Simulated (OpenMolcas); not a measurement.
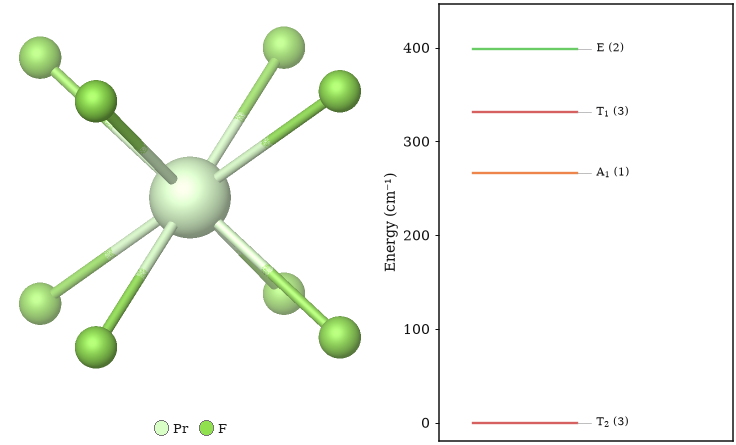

Pr³⁺ (4f²) as a dopant in CaF₂, a cluster with its 8 nearest F⁻ at 2.570 Å (cube) embedded in model potentials and point charges; the geometry was set, not optimised, and its levels. Labels give the representation in O, Td, D4 or D3 as the site allows (double group for half-integer spin) where it could be assigned and, in brackets, the degeneracy; spin-free states, where drawn, share the zero of the spin-orbit levels. Level of the calculation: state-averaged CASSCF, active space 2 electrons in the shell 4f, basis ANO-RCC-VDZP on all atoms, DKH2 scalar Hamiltonian, spin-orbit coupling by RASSI with atomic mean-field integrals (OpenMolcas).

> Describe the ground state and the low levels.

The ground level is T₂, 3-fold degenerate, 98 % from states of spin multiplicity 3, effective J = 4.01, with |mJ| = 3 the largest share (58 %). The next level lies at 266 cm⁻¹ (A₁). The lowest J multiplet spreads over 399 cm⁻¹. The active orbitals hold 99 to 100 % metal character (Löwdin), and the Mulliken charge of the metal is +2.22.

Note: the geometry is set by hand, with no relaxation and no charge compensation.

Run time: the OpenMolcas run behind this (21 atoms in its input) took 37 s of wall time on one thread of Arm Neoverse V1. Command: `OMP_NUM_THREADS=1 MOLCAS_MEM=2457 MOLCAS_PROJECT=a pymolcas a.inp > a.log`. The host was shared, so the time is rough.
